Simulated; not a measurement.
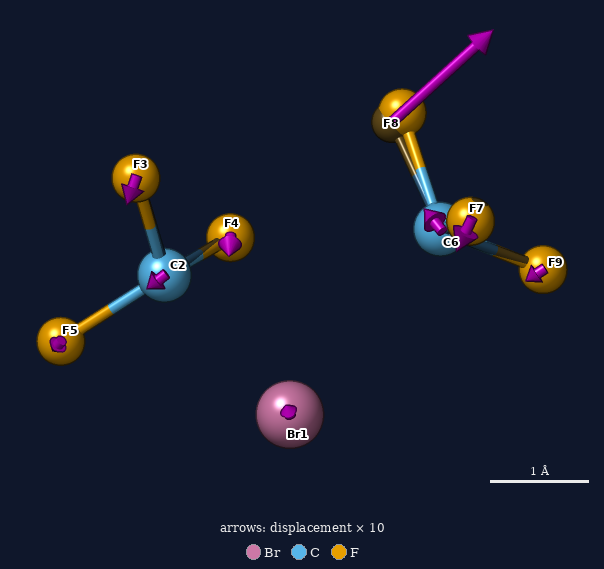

A constrained relaxation of C2BrF6 (multiplicity 2). The starting structure is drawn faded, the final one solid; purple arrows show the displacements, 10 times their true length. The two geometries are superimposed by the best rigid fit.

Style: ball-and-stick. Shown at a tilt.

The reaction that was planned forms Br1–C6 and breaks Br1–C2 (atoms numbered from 1 in input order).

All numbers below come from UKS PBE0-D4/def2-SVP.

The input:
```yaml
crystal:
  periodic: [false, false, false]
  atoms:
    - {symbol: Br, position_ang: [-1.568700, -0.772900, 0.076000]}
    - {symbol: C, position_ang: [-0.716900, 1.094000, -0.818400]}
    - {symbol: F, position_ang: [-0.285000, 1.865900, 0.145500]}
    - {symbol: F, position_ang: [0.242800, 0.770100, -1.648700]}
    - {symbol: F, position_ang: [-1.719700, 1.645700, -1.450500]}
    - {symbol: C, position_ang: [0.732200, -1.090000, 0.818900]}
    - {symbol: F, position_ang: [0.633600, -1.301900, 2.114800]}
    - {symbol: F, position_ang: [1.509700, -0.049600, 0.570600]}
    - {symbol: F, position_ang: [1.172000, -2.161500, 0.191800]}
basis:
  gaussian: {orbitals: def2-SVP}
magnetization: {spin_polarized: true, initial_magnetization: 1}
hamiltonian: {xc: pbe0, dispersion: d4}
relax: {f_tol: 0.08, max_steps: 120, escape_saddle: false, constraints: [{distance: [0, 5]}, {distance: [0, 1]}]}
```

Command:
```bash
dft run in.yaml --threads 4 --pin off --events-out ev --progress --plain --max-ram 66560MiB --backend cuda --devices 0, --max-vram 37GiB
```

Q: Atoms of which element are displaced furthest, and by how much?

A: Fluorine: up to 0.14 Å, against 0.04 Å for carbon.

Q: What happened in the run?

A: The atom that moves furthest after the best rigid fit is F8 (0.14 Å). Largest moves by element: F 0.14 Å, C 0.04 Å, Br 0.02 Å. Some distances before and after: C2–F3 1.308 → 1.296 Å, C6–F8 1.322 → 1.328 Å. The energy falls by 0.031 eV in 2 geometry steps. Largest force component left free by the constraints: 0.4 eV/Å at the start, 0.062 eV/Å at the end. The run took about 30 s of wall time on a shared GPU.

Hardware: one NVIDIA H100 GPU, with 4 threads (processor not recorded). The GPU was shared with other jobs. The program was a development build.
